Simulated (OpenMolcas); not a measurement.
Single-point calculation of AlH3

- system: AlH3, SMILES [AlH3]
- method: NEVPT2/3-21G (OpenMolcas 26.06)

The geometry comes from this level: PBE0-D4/def2-TZVP.

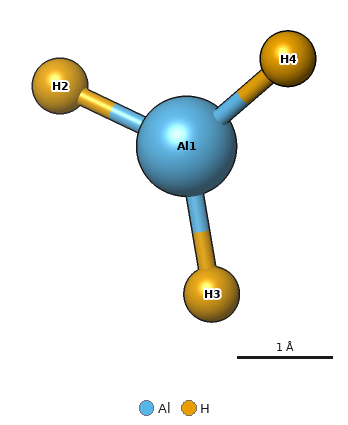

*The structure as given in the input (ball-and-stick view, seen at a tilt; atoms are numbered from 1 in the order of the input). Sticks mark near contacts.*

Bond lengths as drawn: Al–H 1.59 Å.

## The input
```
&GATEWAY
BASLIB = $CurrDir
COORD
4
bohr
Al     0.02588925    -0.02796795    -0.00963760
H      1.19657458     1.26781726     2.42565245
H     -2.53374479    -1.57225214     0.19861022
H      1.41616076     0.21864131    -2.65298651
BASIS = 3-21G
GROUP = NoSym
&SEWARD
&RASSCF
FILEORB = $CurrDir/step2.RasOrb
SPIN = 1
NACTEL = 6 0 0
INACTIVE = 5
RAS2 = 7
ORBLISTING = Nothing
&CASPT2
PC-NEVPT2
FROZEN = 5
```

Machine: 1 thread of Arm Neoverse V1, 24 GiB of memory available, shared host.

Launched with:
```bash
export MOLCAS_MEM=1860
pymolcas step6.input > step6.log
```

## Output
```
--- Start Module: gateway ---

                                              &GATEWAY

                       available to each process: 1.9 GB of memory, 1 thread

 Basis Set     1 Label: AL.3-21G
 Basis set is read from library:.
 basistype.tbl is not found

 Basis Set     2 Label: H.3-21G
 Basis set is read from library:.
 basistype.tbl is not found

++    Symmetry information:
      ---------------------

                    Character Table for C1

                             E
                    a        1  x, y, xy, Rz, z, xz, Ry, yz, Rx, I
--

++    Basis set information:
      ----------------------

      Basis set label: AL.3-21G.........

      Electronic valence basis set:
      ------------------
      Associated Effective Charge  13.000000 au
      Associated Actual Charge     13.000000 au
      Nuclear Model: Point charge

      Shell  nPrim  nBasis  Cartesian Spherical Contaminant
         s       9       4        X
         p       6       3        X

      Basis set label: H.3-21G.........

      Electronic valence basis set:
      ------------------
      Associated Effective Charge   1.000000 au
      Associated Actual Charge      1.000000 au
      Nuclear Model: Point charge

      Shell  nPrim  nBasis  Cartesian Spherical Contaminant
         s       3       2        X
--

++    Molecular structure info:
      -------------------------

                    ************************************************
                    **** Cartesian Coordinates / bohr, angstrom ****
                    ************************************************

     Center  Label                x              y              z                     x              y              z
        1      AL1              0.025889      -0.027968      -0.009638              0.013700      -0.014800      -0.005100
        2      H2               1.196575       1.267817       2.425652              0.633200       0.670900       1.283600
        3      H3              -2.533745      -1.572252       0.198610             -1.340800      -0.832000       0.105100
        4      H4               1.416161       0.218641      -2.652987              0.749400       0.115700      -1.403900

                    ***************************************
                    *    InterNuclear Distances / bohr    *
                    ***************************************

               1 AL1           2 H2            3 H3            4 H4
    1 AL1      0.000000
    2 H2       2.996698        0.000000
    3 H3       2.996649        5.190471        0.000000
    4 H4       2.996826        5.190526        5.190439        0.000000

                    *******************************************
                    *    InterNuclear Distances / angstrom    *
                    *******************************************

               1 AL1           2 H2            3 H3            4 H4
    1 AL1      0.000000
    2 H2       1.585784        0.000000
    3 H3       1.585759        2.746679        0.000000
    4 H4       1.585852        2.746708        2.746662        0.000000

                    **************************************
                    *    Valence Bond Angles / degree    *
                    **************************************
                          Atom centers                 Phi
                      2 H2       1 AL1      3 H3       120.00
                      2 H2       1 AL1      4 H4       120.00
                      3 H3       1 AL1      4 H4       120.00
--

            Nuclear Potential Energy             13.59219081 au

--- Stop Module: gateway /rc=_RC_ALL_IS_WELL_ ---

--- Start Module: seward ---

                                              &SEWARD

                       available to each process: 1.9 GB of memory, 1 thread

               SEWARD will generate:
                  Multipole Moment integrals up to order  2
                  Kinetic Energy integrals
                  Nuclear Attraction integrals (point charge)
                  One-Electron Hamiltonian integrals
                  Velocity integrals
                  Orbital angular momentum around (  0.0259  -0.0280  -0.0096 )
                  Velocity quadrupole around (  0.0259  -0.0280  -0.0096 )
                  Two-Electron Repulsion integrals

                   Integrals are discarded if absolute value <: 1.00E-14
                   Integral cutoff threshold is set to       <: 1.00E-16

            Nuclear Potential Energy             13.59219081 au

      Basis set specifications :
      Symmetry species         a
      Basis functions           19

--- Stop Module: seward /rc=_RC_ALL_IS_WELL_ ---

--- Start Module: rasscf ---

                                              &RASSCF

                       available to each process: 1.9 GB of memory, 1 thread

      Header of the ONEINT file:
      --------------------------

      OrdInt status: non-squared

      Cartesian coordinates in angstrom:
      -----------------------------------------------------
      No.  Label        X            Y            Z
      -----------------------------------------------------
       1   AL1        0.01370000  -0.01480000  -0.00510000
       2   H2         0.63320000   0.67090000   1.28360000
       3   H3        -1.34080000  -0.83200000   0.10510000
       4   H4         0.74940000   0.11570000  -1.40390000
      -----------------------------------------------------
      Nuclear repulsion energy =   13.59219081

++    Wave function specifications:
      -----------------------------

      Number of closed shell electrons          10
      Number of electrons in active shells       6
      Max number of holes in RAS1 space          0
      Max nr of electrons in RAS3 space          0
      Number of inactive orbitals                5
      Number of active orbitals                  7
      Number of secondary orbitals               7
      Spin quantum number                      0.0
      State symmetry                             1
--

++    Orbital specifications:
      -----------------------

      Symmetry species                           1
                                                 a
      Frozen orbitals                            0
      Inactive orbitals                          5
      Active orbitals                            7
      RAS1 orbitals                              0
      RAS2 orbitals                              7
      RAS3 orbitals                              0
      Secondary orbitals                         7
      Deleted orbitals                           0
      Number of basis functions                 19
--

++    CI expansion specifications:
      ----------------------------

      Number of CSFs                           490
      Number of spin combinations              630
      Number of determinants                  1225
      Number of root(s) required                 1
      Root chosen for geometry opt.              1
      CI root used                               1

      highest root included in the CI            1
      max. size of the explicit Hamiltonian    200
--

++    Optimization specifications:
      ----------------------------

      RASSCF algorithm: Conventional
      Maximum number of macro iterations       200
      Maximum number of SX iterations          100
      Threshold for RASSCF energy            1.000E-08
      Threshold for max MO rotation          1.000E-01
      Threshold for max BLB element          1.000E-04
      Level shift parameter                  5.000E-01
      Make Quasi-Newton update
--

      The MO-coefficients are taken from the file:
      step2.RasOrb
      Title: RASSCF average (pseudo-natural) orbitals

      Total molecular charge    0.00

      ************************************************************************************************************************
      *                                            Wave function control section                                             *
      ************************************************************************************************************************

                                         RASSCF iterations: Energy and convergence statistics
                                         ----------------------------------------------------

          iter iter root      energy       change     param      element    value   shift minimum  type update hh:mm:ss
 Nr of preliminary CI iterations:   3
        1   1    3    1  -242.33091134    0.00E+00  -2.43E-04    6  19 1 -7.04E-05   0.00   0.00    SX    NO    0:00:00
        2   1    3    1  -242.33091136   -1.49E-08* -8.61E-05   12  19 1  6.49E-06   0.00   0.00    SX    NO    0:00:00
        3   1    2    1  -242.33091136   -1.71E-09   3.54E-05   12  19 1  2.51E-06   0.00   0.00    SX    NO    0:00:00
        4   5    3    1  -242.33091253   -1.17E-06* -1.80E-04    6  19 1  5.19E-05   0.00   0.00    SX    NO    0:00:00
        5   1    3    1  -242.33091254   -8.98E-09  -9.21E-05   12  19 1 -4.84E-06   0.00   1.38    QN   YES    0:00:00
      Convergence after  5 iterations
        6   3    3    1  -242.33091254   -2.86E-09  -9.21E-05    6  19 1  9.19E-06   0.00   1.38    QN   YES    0:00:00

      ************************************************************************************************************************
                                                      Wave function printout:
                       occupation of active orbitals, and spin coupling of open shells (u,d: Spin up or down)
      ************************************************************************************************************************

      Note: transformation to natural orbitals
      has been made, which may change the order of the CSFs.

      printout of CI-coefficients larger than  0.05 for root  1
      energy=    -242.330913
      conf/sym  1111111     Coeff  Weight
             1  2220000  -0.98026 0.96092
            16  2200200   0.05261 0.00277
            23  2200002   0.06168 0.00380
            32  2ud00ud  -0.05638 0.00318
            41  u2d0u0d   0.06970 0.00486
            49  2020020   0.05261 0.00277
            53  2020002   0.06167 0.00380
            62  ud200ud   0.06971 0.00486
            64  0222000   0.05138 0.00264

      Natural orbitals and occupation numbers for root  1
      sym 1:   1.978348   1.971154   1.971152   0.005767   0.018826   0.018824   0.035928

      ************************************************************************************************************************
      *                                                    Final results                                                     *
      ************************************************************************************************************************

++    Final optimization conditions:
      ------------------------------

      Average CI energy                            -242.33091254
      RASSCF energy for state  1                   -242.33091254
      Super-CI energy                                -0.00000000
      RASSCF energy change                            0.00000000
      Max change in MO coefficients              -1.632E-04
      Max non-diagonal density matrix element    -9.214E-05
      Maximum BLB matrix element                  9.191E-06
      (orbital pair   6,  19 in symmetry   1)
      Norm of electronic gradient            1.115E-05
--

      Final state energy(ies):
      ------------------------

::    RASSCF root number  1 Total energy:   -242.33091254
      Von Neumann Entropy (Root   1) =  0.31206

      Mulliken population analysis for root number:  1
      -----------------------------------------------

++    Molecular charges:
      ------------------

      Mulliken charges per centre
      ---------------------------

                AL1     H2      H3      H4
      Total   12.3273  1.2242  1.2242  1.2242

      N-E      0.6727 -0.2242 -0.2242 -0.2242

      Total electronic charge=   16.000000

      Total            charge=   -0.000000
--

      Expectation values of various properties for root number:  1
      -----------------------------------------------------------

++    Molecular properties:
      ---------------------

      Charge (e):
                      =   -0.0000
      Dipole Moment (debye):
      Origin of the operator (angstrom)=    0.0137   -0.0148   -0.0051
                   X= -1.1614E-03               Y=  1.6450E-03               Z= -1.4336E-04           Total=  2.0187E-03
      Quadrupole Moment (debye*angstrom):
      Origin of the operator (angstrom)=    0.0137   -0.0148   -0.0051
                  XX= -1.6963E+01              XY= -3.1146E+00              XZ=  7.2722E-01              YY= -1.3892E+01
                  YZ= -1.1692E+00              ZZ= -1.8627E+01
      In traceless form (debye*angstrom)
                  XX= -7.0314E-01              XY= -4.6720E+00              XZ=  1.0908E+00              YY=  3.9028E+00
                  YZ= -1.7538E+00              ZZ= -3.1996E+00
--

      Average orbitals are written to the RASORB file
      Natural orbitals for root   1 are written to the RASORB.1 file
      Spin density orbitals for root   1 are written to the SPDORB.1 file

--- Stop Module: rasscf /rc=_RC_ALL_IS_WELL_ ---

--- Start Module: caspt2 ---

                                              &CASPT2

                       available to each process: 1.9 GB of memory, 1 thread

 ###############################################################################
 ###    WARNING: User changed nr of frozen orbitals.                         ###
 ###############################################################################

++    Wave function specifications:
      -----------------------------

      Number of closed shell electrons           0
      Number of electrons in active shells       6
      Max number of holes in RAS1 space          0
      Max number of electrons in RAS3 space      0
      Number of inactive orbitals                0
      Number of active orbitals                  7
      Number of secondary orbitals               7
      Spin quantum number                      0.0
      State symmetry                             1
      Number of CSFs                           490
      Number of CASSCF root(s) available         1
      NEVPT2 state passed to geometry opt.       1
      A file JOBMIX will be created
      This is a CASSCF or RASSCF reference function
--

++    Orbital specifications:
      -----------------------

      Symmetry species                           1
                                                 a
      Frozen orbitals                            5
      Inactive orbitals                          0
      Active orbitals                            7
      Secondary orbitals                         7
      Deleted orbitals                           0
      Number of basis functions                 19
--

++    NEVPT2 specifications:
      ----------------------

      Type of calculation                        SS-NEVPT2
      Internal contraction for energies          partially and strongly contracted
                                                 (PC-NEVPT2 and SC-NEVPT2)
      Denominator threshold for SC-NEVPT2        1.00E-09
      Fock operator                              state-specific
      0th-order Hamiltonian                      DYALL
      IPEA shift                                 0.00
      Real shift                                 0.00
      Imaginary shift                            0.00
      The input orbitals will be transformed to quasi-canonical
--

--------------------------------------------------------------------------------
 Estimated memory requirements:
  POLY3 :                   294488
  RHS:                      314190
  SIGMA :                   259604
  PRPCTL:                        0
 Available workspace:    232483352

++ NEVPT2 computation for group   1

********************************************************************************
 Multi-State initialization phase begins for group   1
--------------------------------------------------------------------------------
********************************************************************************
 Compute H0 matrices for state    1
--------------------------------------------------------------------------------
--------------------------------------------------------------------------------
 H0 matrices have been computed.

********************************************************************************
  NEVPT2 EQUATION SOLUTION
--------------------------------------------------------------------------------

  Total nr of NEVPT2 parameters:
   Before reduction:        3626
   After  reduction:        3528

 Variance of |WF0>:       0.0203066873
-----------------------------------------------------------------------------------------------------------------------------

  FINAL PC-NEVPT2 RESULT:

      Reference energy:        -242.3309125400
      E2 (Non-variational):      -0.0084415461
      E2 (Variational):          -0.0084415461
      Total energy:            -242.3393540860
      Residual norm:              0.0000000000
      Reference weight:           0.99607

      Contributions to the PC-NEVPT2 correlation energy
      Active & Virtual Only:         -0.0084415461
      One Inactive Excited:           0.0000000000
      Two Inactive Excited:           0.0000000000

  FINAL SC-NEVPT2 RESULT:

      Reference energy:        -242.3309125400
      E2 (Non-variational):      -0.0083639334
      E2 (Variational):          -0.0083639334
      Total energy:            -242.3392764734
      Residual norm:              0.0000000000
      Reference weight:           0.99620

      Contributions to the SC-NEVPT2 correlation energy
      Active & Virtual only:         -0.0083639334
      One Inactive Excited:           0.0000000000
      Two Inactive Excited:           0.0000000000

++ Denominators, etc.
--------------------------------------------------------------------------------------------------------------
 Report on small energy denominators, large coefficients, and large energy contributions.
CASE  SYMM ACTIVE-MIX  NON-ACTIVE INDICES          DENOMINATOR     RHS VALUE       COEFFICIENT     CONTRIBUTION
--

   (Skipping property calculation,
    use PROP keyword to activate)
--

  Total PC-NEVPT2 energies:
::    PC-NEVPT2 Root  1     Total energy:   -242.33935409

  A NEW JOBIPH FILE NAMED 'JOBMIX' IS PREPARED.
********************************************************************************
--- Stop Module: caspt2 /rc=_RC_ALL_IS_WELL_ ---

.##################.
.# Happy landing! #.
.##################.

    Timing: Wall=1.90 User=1.56 System=0.33
```

## Key numbers

```tsv
quantity	value
outcome	converged
total energy	−242.339354 hartree
basis functions	19
wall time	2.1 s
peak memory	0.37 GiB
```
